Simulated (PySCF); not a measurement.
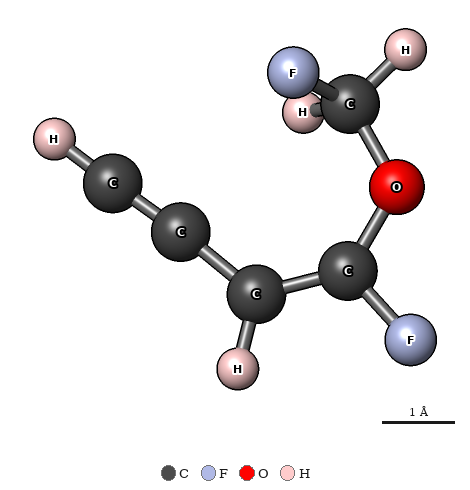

The input geometry (ball-and-stick view, seen at a tilt). Bond lengths as drawn: C–C 1.20 to 1.41 Å, C–F 1.34 to 1.37 Å, C–H 1.05 to 1.10 Å and C–O 1.36 to 1.38 Å.

NMR shielding calculation of C₅H₄F₂O

System: C₅H₄F₂O.
Method: GIAO PBE/6-31G* NMR shielding, non-relativistic, gas phase (PySCF 2.14.0).

The geometry comes from this level: GFN2-xTB. It belongs to a series of runs on one base structure; here: PBE/6-31G*; damp 0.2. Figures and captions count atoms from 1; the log counts them from 0 in places.

### Input
```
{"job": {"kind": "nmr", "xc": "PBE", "basis": "6-31G*", "pop": false, "scf": {"damp": 0.2}}, "charge": 0, "multiplicity": 1}
C     -1.722768    -1.405106    -0.843098
C     -1.388103    -0.370520    -0.332935
C     -1.083577     0.865848     0.265652
C      0.120662     1.316974     0.610366
F      0.227042     2.529985     1.169581
O      1.368699     0.787254     0.541131
C      1.552798    -0.479081     0.037742
F      1.392115    -0.496329    -1.319092
H     -1.985933    -2.311721    -1.299147
H     -1.921043     1.523810     0.450971
H      2.595091    -0.748931     0.243559
H      0.846216    -1.212870     0.449244
```

The first line tells a small driver script what to run in PySCF; the rest is the geometry in Å.

Run on 1 CPU thread, shared host.

Command:
```bash
OMP_NUM_THREADS=1 python <driver script> task.json out
```

### What the program printed
```
damping 0.20 in the first 6 cycles
final grid: 111944 points
cycle   1  E = -467.0315066097  dE =  1.268e+00  |g| = 9.386e-01  |ddm| = 3.992e+00
cycle   2  E = -466.8994360648  dE =  1.321e-01  |g| = 1.203e+00  |ddm| = 1.802e+00
cycle   3  E = -466.5489430150  dE =  3.505e-01  |g| = 1.617e+00  |ddm| = 2.338e+00
cycle   4  E = -464.9914162524  dE =  1.558e+00  |g| = 2.834e+00  |ddm| = 4.125e+00
cycle   5  E = -454.1429260939  dE =  1.085e+01  |g| = 5.619e+00  |ddm| = 1.166e+01
cycle   6  E = -395.6116542798  dE =  5.853e+01  |g| = 1.203e+01  |ddm| = 2.298e+01
cycle   7  E = -266.8632816862  dE =  1.287e+02  |g| = 1.422e+01  |ddm| = 5.168e+01
cycle   8  E = -430.0402267716  dE = -1.632e+02  |g| = 8.343e+00  |ddm| = 4.885e+01
cycle   9  E = -376.9710075193  dE =  5.307e+01  |g| = 1.249e+01  |ddm| = 5.338e+01
cycle  10  E = -465.8416959702  dE = -8.887e+01  |g| = 2.552e+00  |ddm| = 5.263e+01
cycle  11  E = -464.0478580309  dE =  1.794e+00  |g| = 3.732e+00  |ddm| = 5.406e+00
cycle  12  E = -467.0247790043  dE = -2.977e+00  |g| = 9.277e-01  |ddm| = 4.461e+00
cycle  13  E = -467.0369170024  dE = -1.214e-02  |g| = 8.181e-01  |ddm| = 1.300e+00
cycle  14  E = -467.1886069731  dE = -1.517e-01  |g| = 2.818e-01  |ddm| = 9.091e-01
cycle  15  E = -467.2027400186  dE = -1.413e-02  |g| = 1.231e-01  |ddm| = 3.003e-01
cycle  16  E = -467.2072274879  dE = -4.487e-03  |g| = 3.284e-02  |ddm| = 1.705e-01
cycle  17  E = -467.2073507491  dE = -1.233e-04  |g| = 2.453e-02  |ddm| = 4.660e-02
cycle  18  E = -467.2074916452  dE = -1.409e-04  |g| = 2.926e-03  |ddm| = 2.649e-02
cycle  19  E = -467.2074944107  dE = -2.766e-06  |g| = 6.947e-04  |ddm| = 4.396e-03
cycle  20  E = -467.2074945153  dE = -1.047e-07  |g| = 3.207e-04  |ddm| = 8.791e-04
cycle  21  E = -467.2074945309  dE = -1.558e-08  |g| = 1.695e-04  |ddm| = 4.131e-04
cycle  22  E = -467.2074945346  dE = -3.627e-09  |g| = 8.677e-05  |ddm| = 2.269e-04
cycle  23  E = -467.2074945359  dE = -1.397e-09  |g| = 2.068e-05  |ddm| = 8.523e-05
cycle  24  E = -467.2074945359  dE =  4.741e-11  |g| = 2.536e-05  |ddm| = 3.697e-05
converged SCF energy = -467.2074945359

GIAO shielding tensors (ppm)
atom      isotropic    diamagn.    paramagn.     s11        s22        s33       span
  0 C      116.926     284.624    -167.698     56.448     77.854    216.475    160.028
  1 C      123.005     239.672    -116.666     36.673     46.730    285.612    248.939
  2 C      132.095     265.928    -133.833     85.718    143.314    167.252     81.534
  3 C       32.956     247.915    -214.959    -44.890     70.342     73.417    118.307
  4 F      243.995     469.175    -225.180    179.860    258.407    293.716    113.856
  5 O      163.325     395.653    -232.327     93.418    168.012    228.546    135.128
  6 C       94.632     244.431    -149.799     68.218     95.555    120.125     51.907
  7 F      330.254     473.471    -143.217    248.027    311.568    431.168    183.140
  8 H       30.203      34.226      -4.023     26.344     27.079     37.185     10.841
  9 H       27.943      27.262       0.681     23.294     29.799     30.737      7.443
 10 H       26.404      27.960      -1.556     22.073     26.300     30.839      8.766
 11 H       25.212      30.943      -5.731     23.403     25.075     27.160      3.757
```

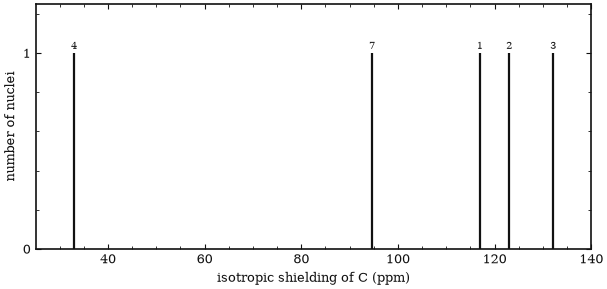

Isotropic shieldings of the carbon nuclei in this fixed geometry, labelled by atom number; shielding grows to the right, so chemical shift grows to the left. The least shielded is C4 (33.0 ppm), the most shielded C3 (132.1 ppm).

### Results in brief

| quantity | value |
| --- | --- |
| outcome | converged |
| total energy | −467.207495 hartree |
| HOMO | −5.31 eV |
| LUMO | −1.05 eV |
| dipole moment | 1.49 D |
| isotropic shielding, C | 33.0 to 132.1 ppm |
| isotropic shielding, F | 244.0 to 330.3 ppm |
| isotropic shielding, O | 163.3 ppm |
| isotropic shielding, H | 25.2 to 30.2 ppm |
| wall time | 24 s |
| peak memory | 0.58 GiB |

### Remarks

Settings noted for this run: PBE/6-31G*; damp 0.2.

Hardware: one thread of Intel Xeon Platinum 8488C. The machine was shared with other jobs.
